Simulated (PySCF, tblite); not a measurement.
**C5H4F3PS: geometry, infrared bands and NMR shifts**

What infrared bands and NMR shifts should C5H4F3PS (`FC(F)(F)C1=C[P@@H](=S)C=C1`) show?

Programs: tblite 0.8.0 and PySCF 2.14.0, with density-fitted response routines of our own. Each step states its level of theory. These are calculated values for one molecule in the gas phase, unless marked as measured. Atoms are numbered from 0 throughout.

## (1) The molecule as given

14 atoms, charge 0, multiplicity 1; geometry from: force field or distance geometry start.

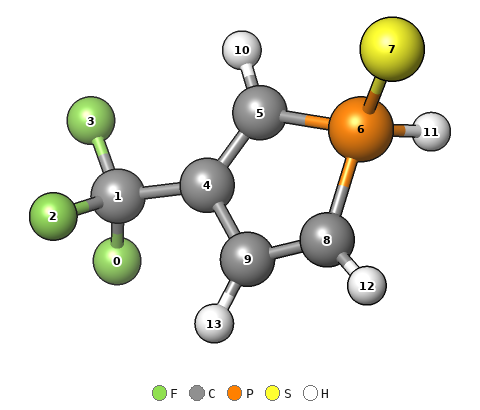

As it starts; fluorine green, carbon grey, phosphorus orange, sulfur yellow, hydrogen white, atoms numbered.

## (2) Optimising the geometry with GFN2-xTB

The job: settings as JSON, then the geometry in Å.

```
{"job": {"kind": "relax", "xc": "GFN2-xTB", "basis": "xTB"}, "charge": 0, "multiplicity": 1}
F      2.728800    -0.127100    -1.058700
C      2.123600    -0.062700     0.152500
F      2.615300     1.036100     0.786400
F      2.572000    -1.132500     0.856200
C      0.634600    -0.044100     0.054500
C     -0.242800    -0.938800     0.551800
P     -1.930500    -0.529000     0.193600
S     -3.202900    -0.356000     1.653600
C     -1.366900     0.913000    -0.668700
C     -0.037700     1.032200    -0.661000
H      0.052700    -1.809500     1.126400
H     -2.418800    -1.459000    -0.750600
H     -2.043200     1.629500    -1.127400
H      0.515100     1.847400    -1.130700
```

The run is started by

```bash
$ OMP_NUM_THREADS=1 python probes_run.py task.json out
```

One launch serves the whole session: the jobs run in the order shown.

What it wrote:

```text
step      E/eV     max force
  0    -889.29904    1.922
  1    -889.38922    0.725
  2    -889.41164    0.484
  3    -889.43504    0.439
  4    -889.45150    0.287
  5    -889.45927    0.243
  6    -889.46600    0.166
  7    -889.47082    0.200
  8    -889.47508    0.173
  9    -889.47791    0.122
 10    -889.47934    0.101
 11    -889.48009    0.085
 12    -889.48060    0.060
 13    -889.48087    0.033
 14    -889.48098    0.026
 15    -889.48103    0.020
 16    -889.48109    0.022
 17    -889.48116    0.023
 18    -889.48122    0.026
 19    -889.48128    0.019
 20    -889.48134    0.024
 21    -889.48140    0.034
 22    -889.48148    0.036
 23    -889.48156    0.027
 24    -889.48162    0.026
 25    -889.48169    0.022
 26    -889.48177    0.034
 27    -889.48186    0.036
 28    -889.48194    0.026
 29    -889.48201    0.023
 30    -889.48208    0.024
 31    -889.48213    0.021
 32    -889.48217    0.013
 33    -889.48219    0.010
 34    -889.48220    0.013
 35    -889.48222    0.016
 36    -889.48224    0.010
 37    -889.48226    0.010
 38    -889.48228    0.011
 39    -889.48230    0.015
 40    -889.48232    0.011
 41    -889.48233    0.010
```

The steps of the relaxation: (not every step is listed)

```csv
step,energy from step 0 (eV),largest force (eV/Å)
0,0.0000,1.9222
1,-0.0902,0.7249
2,-0.1126,0.4836
3,-0.1360,0.4392
4,-0.1525,0.2871
5,-0.1602,0.2432
6,-0.1670,0.1660
7,-0.1718,0.2002
8,-0.1760,0.1728
10,-0.1803,0.1009
12,-0.1816,0.0595
14,-0.1819,0.0258
16,-0.1821,0.0217
18,-0.1822,0.0256
20,-0.1823,0.0235
22,-0.1824,0.0364
24,-0.1826,0.0257
26,-0.1827,0.0345
28,-0.1829,0.0256
30,-0.1830,0.0241
32,-0.1831,0.0125
34,-0.1832,0.0135
36,-0.1832,0.0102
37,-0.1832,0.0102
38,-0.1832,0.0110
39,-0.1833,0.0146
40,-0.1833,0.0111
41,-0.1833,0.0102
```

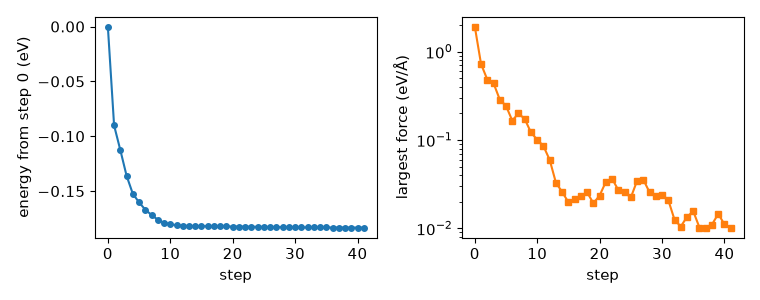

Energy and force, step by step.

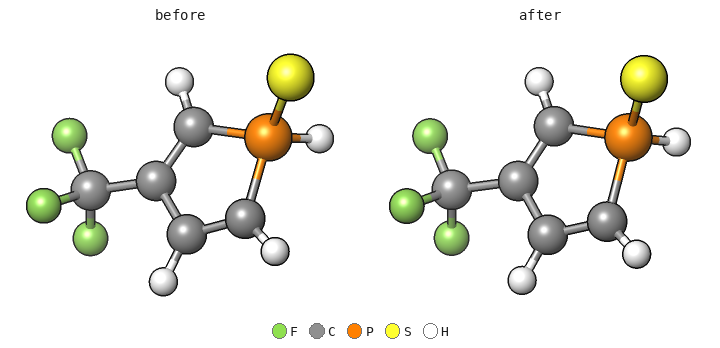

Before and after, at one scale.

Distances of close pairs at the start and the end, largest changes first:

```csv
bond,before (Å),after (Å),change (Å)
C5–P6,1.773,1.816,+0.043
P6–C8,1.772,1.814,+0.042
C1–F3,1.357,1.337,-0.020
C1–F2,1.360,1.342,-0.019
P6–S7,1.944,1.930,-0.014
C9–H13,1.091,1.078,-0.013
P6–H11,1.412,1.401,-0.011
F0–C1,1.356,1.345,-0.011
```

The next job starts from the end point, and lists it.

## (3) Harmonic vibrations with GFN2-xTB

The job: settings as JSON, then the geometry in Å.

```
{"job": {"kind": "ir", "xc": "GFN2-xTB", "basis": "xTB"}, "charge": 0, "multiplicity": 1}
F      2.688409    -0.114705    -1.030983
C      2.092063    -0.068461     0.173292
F      2.550082     1.038211     0.778508
F      2.548440    -1.113803     0.870922
C      0.596390    -0.062372     0.045184
C     -0.217699    -1.011728     0.533760
P     -1.937626    -0.526738     0.207767
S     -3.103761    -0.274376     1.724629
C     -1.389532     0.931592    -0.720975
C     -0.054917     1.030916    -0.662943
H      0.091619    -1.871371     1.103707
H     -2.336416    -1.433463    -0.783636
H     -2.056650     1.642173    -1.177278
H      0.528922     1.833650    -1.084122
```

What it wrote:

```text
mode    cm-1     km/mol
  1      20.5      2.05
  2      58.4      6.75
  3     118.4      6.62
  4     139.4      1.25
  5     179.0      0.46
  6     290.4     14.82
  7     329.4      5.08
  8     369.8      4.47
  9     377.7      8.11
 10     456.1      4.84
 11     507.1      0.93
 12     523.3      6.68
 13     605.0     12.59
 14     633.7     28.05
 15     706.1      2.67
 16     718.0      7.23
 17     745.5      9.48
 18     762.5     11.54
 19     776.1      4.95
 20     784.3     12.75
 21     856.8    130.57
 22     862.7     40.34
 23     879.9      4.13
 24    1018.2     37.11
 25    1043.0    311.14
 26    1073.4     74.00
 27    1077.8    173.46
 28    1138.2    149.75
 29    1211.3    114.55
 30    1309.3     23.45
 31    1532.1      7.94
 32    1614.3      6.72
 33    2181.5    175.28
 34    3101.4      2.89
 35    3108.6      3.56
 36    3116.0      0.03
```

Which atoms move in the most intense modes:

```
cm⁻¹  km/mol                                 atoms
 857   130.6           H11 41 %, P6 23 %, H12 11 %
 863    40.3   C9 21 %, C5 17 %, H12 13 %, C4 11 %
1043   311.1             C1 74 %, F0 13 %, F2 11 %
1073    74.0           H12 32 %, H13 24 %, C1 18 %
1078   173.5            C1 57 %, F3 11 %, H12 10 %
1138   149.8  H10 32 %, C1 27 %, C5 16 %, H13 12 %
1211   114.5  H13 34 %, C1 24 %, C4 12 %, H12 11 %
2182   175.3                              H11 97 %
```

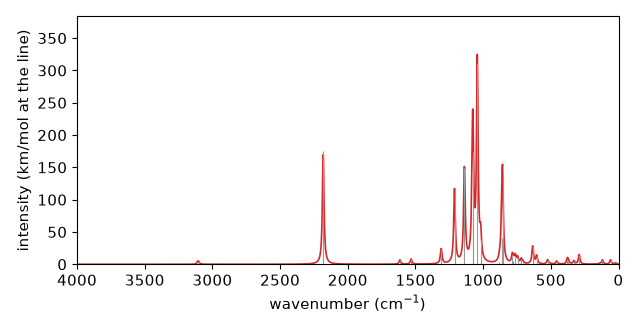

The infrared spectrum from these modes, unscaled. Lines are broadened to a width of 14 cm⁻¹ (Lorentzian).

## (4) Shielding tensors: PBE0/pcSseg-1

The job, as its differences from that of step 3:

```diff
@@ -1,2 +1,2 @@
-{"job": {"kind": "ir", "xc": "GFN2-xTB", "basis": "xTB"}, "charge": 0, "multiplicity": 1}
+{"job": {"kind": "nmr", "xc": "PBE0", "basis": "pcSseg-1"}, "charge": 0, "multiplicity": 1}
 F      2.688409    -0.114705    -1.030983
```

Method: GIAO PBE0/pcSseg-1 NMR shielding, non-relativistic, gas phase.

What it wrote:

```text
coarse grid: 14416 points
cycle   1  E = -1230.8879099970  dE =  1.960e+00  |g| = 9.533e-01  |ddm| = 3.872e+00
cycle   2  E = -1230.6609980131  dE =  2.269e-01  |g| = 1.479e+00  |ddm| = 2.402e+00
cycle   3  E = -1231.0594552967  dE = -3.985e-01  |g| = 1.319e-01  |ddm| = 1.710e+00
cycle   4  E = -1231.0631177007  dE = -3.662e-03  |g| = 6.556e-02  |ddm| = 3.187e-01
cycle   5  E = -1231.0643405991  dE = -1.223e-03  |g| = 1.316e-02  |ddm| = 1.167e-01
cycle   6  E = -1231.0643754498  dE = -3.485e-05  |g| = 4.161e-03  |ddm| = 1.609e-02
cycle   7  E = -1231.0643788248  dE = -3.375e-06  |g| = 1.741e-03  |ddm| = 5.291e-03
final grid: 136016 points
cycle   8  E = -1231.1454338778  dE = -4.061e-05  |g| = 8.971e-03  |ddm| = 3.543e-02
cycle   9  E = -1231.1454091065  dE =  2.477e-05  |g| = 1.323e-02  |ddm| = 3.062e-02
cycle  10  E = -1231.1454535222  dE = -4.442e-05  |g| = 1.463e-03  |ddm| = 2.129e-02
cycle  11  E = -1231.1454540877  dE = -5.655e-07  |g| = 4.195e-04  |ddm| = 2.733e-03
cycle  12  E = -1231.1454541234  dE = -3.572e-08  |g| = 1.914e-04  |ddm| = 5.759e-04
cycle  13  E = -1231.1454541313  dE = -7.847e-09  |g| = 3.845e-05  |ddm| = 1.955e-04
cycle  14  E = -1231.1454541316  dE = -3.288e-10  |g| = 1.116e-05  |ddm| = 6.111e-05
converged SCF energy = -1231.1454541316

GIAO shielding tensors (ppm)
atom      isotropic    diamagn.    paramagn.     s11        s22        s33       span
  0 F      245.845     472.969    -227.125    163.455    240.235    333.844    170.390
  1 C       56.173     239.460    -183.287     49.224     54.506     64.790     15.567
  2 F      250.381     473.059    -222.678    168.560    246.355    336.229    167.669
  3 F      263.623     472.570    -208.947    185.401    255.304    350.164    164.763
  4 C       35.814     266.460    -230.646    -66.678     51.284    122.835    189.514
  5 C       45.963     259.097    -213.134    -50.444     36.744    151.590    202.034
  6 P      313.343     962.354    -649.011    184.666    300.663    454.700    270.034
  7 S      860.835    1055.085    -194.250    619.746    951.317   1011.443    391.698
  8 C       43.963     264.724    -220.761    -56.436     42.218    146.108    202.544
  9 C       41.820     250.644    -208.825    -71.741     48.183    149.016    220.757
 10 H       24.912      32.376      -7.464     21.903     24.426     28.408      6.505
 11 H       23.954      26.173      -2.218     19.407     19.997     32.459     13.052
 12 H       25.150      30.782      -5.632     23.179     25.757     26.515      3.336
 13 H       24.556      31.039      -6.483     22.403     22.997     28.268      5.865
```

Run time: 38 s. Hardware: 1 thread of Arm Neoverse V1, shared host; peak memory 0.91 GiB.

The references, computed at this level on geometries of the same kind, shield at (ppm): 1H TMS 31.72, 13C TMS 186.9, 19F CFCl3 170.9, 31P H3PO4 318.4, 33S CS2 504. Their shielding less the atom's gives the shift. The references are single molecules in the gas phase. Atoms listed in one row are averaged.

```csv
atoms,environment,σ (ppm),δ (ppm),δ scaled to CDCl3
C4,fully substituted alkene carbon,35.8,151.1,145.6
C9,alkene CH,41.8,145.1,139.7
C8,alkene CH,44.0,143.0,137.6
C5,alkene CH,46.0,141.0,135.7
C1,CF3 carbon,56.2,130.8,125.7
H11,"hydrogen on a phosphorus bonded to 2 C, S, in a 5-membered ring",23.95,7.76,–
H13,hydrogen on an alkene CH,24.56,7.16,6.86
H10,hydrogen on an alkene CH,24.91,6.80,6.52
H12,hydrogen on an alkene CH,25.15,6.57,6.30
"F0, F2, F3",fluorine of a CF3 group,253.3,-82.3,–
P6,"phosphorus bonded to 2 C, S, H, in a 5-membered ring",313.3,5.0,–
S7,sulfur bonded to P,861,-357,–
```

The scaled column applies a straight-line fit of computed shieldings to shifts measured in CDCl3, with any fitted terms for Cl, Br or S neighbours, and one for carbons that bear F (root-mean-square error 0.16 ppm for H, 1.9 ppm for C).

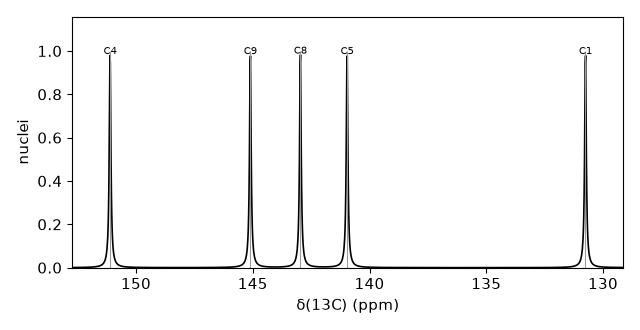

13C lines at the computed shifts, without couplings. Lines are broadened to a width of 0.08 ppm (Lorentzian).

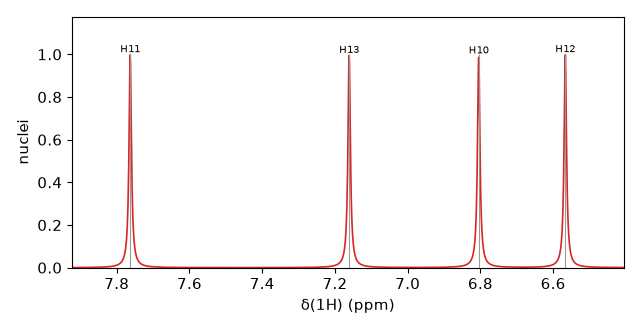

1H lines at the computed shifts, without couplings. Lines are broadened to a width of 0.01 ppm (Lorentzian).

Charges from the same density, by scheme (e):

```
     atoms  Mulliken    IAO  Hirshfeld  ESP fit
F0, F2, F3     -0.27  -0.28      -0.09    -0.15
        C1      0.95   0.81       0.26     0.41
        C4     -0.38  -0.04      -0.02     0.08
        C5     -0.26  -0.37      -0.08    -0.19
        P6      0.57   0.96       0.31     0.13
        S7     -0.33  -0.54      -0.29    -0.29
        C8     -0.32  -0.39      -0.08    -0.16
        C9      0.07  -0.13      -0.03    -0.21
```

Hirshfeld charges:

F0 -0.10; C1 0.26; F2 -0.09; F3 -0.08; C4 -0.02; C5 -0.08; P6 0.31; S7 -0.29; C8 -0.08; C9 -0.03; H10 0.07; H11 0.01; H12 0.07; H13 0.07

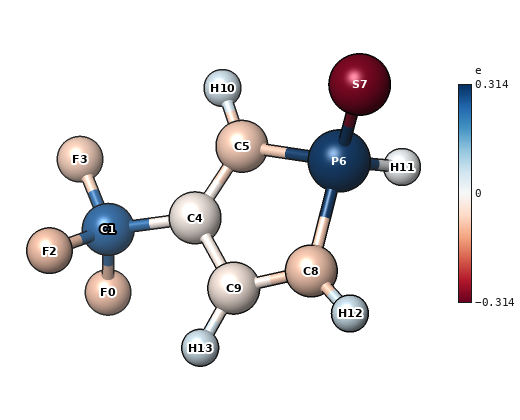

Hirshfeld charges, as colours on the atoms.

Mayer bond orders: F0–C1 1.00, C1–F2 1.00, C1–F3 1.00, C1–C4 0.97, C4–C5 1.76, C5–P6 0.85, P6–S7 1.75, P6–C8 0.88, C8–C9 1.78, C9–C4 1.02.

Ring of atoms C4, C5, P6, C8, C9: NICS(0) -1.1, NICS(1) -3.4, NICS(1)zz -1.6 ppm.

## (5) Summary of results

| quantity | value |
| --- | --- |
| strongest single infrared mode (GFN2-xTB) | 1043 cm⁻¹, 311 km/mol |
| zero-point energy (GFN2-xTB) | 48.9 kcal/mol |
| 13C shifts against TMS (PBE0/pcSseg-1) | 151.1, 145.1, 143.0, 141.0, 130.8 ppm |
| 1H shifts against TMS (PBE0/pcSseg-1) | 7.76, 7.16, 6.80, 6.57 ppm |
| 19F shifts against CFCl3 (PBE0/pcSseg-1) | -82.3 ppm |
| 31P shifts against H3PO4 (PBE0/pcSseg-1) | 5.0 ppm |
| 33S shifts against CS2 (PBE0/pcSseg-1) | -357 ppm |

The optimisation took 41 steps and gained 0.183 eV; among the bonded pairs, C5–P6 (with another pair as far) changed most, from 1.773 to 1.816 Å. No mode is imaginary among the 36: a minimum at this level. The strongest single mode, at 1043 cm⁻¹, moves mainly C1. GFN2-xTB is a fitted tight-binding method: band positions and strengths are rough. Its intensities can rank the bands wrongly. At PBE0/pcSseg-1: The largest span, 392 ppm, is at S7, where the paramagnetic term is -194 ppm.
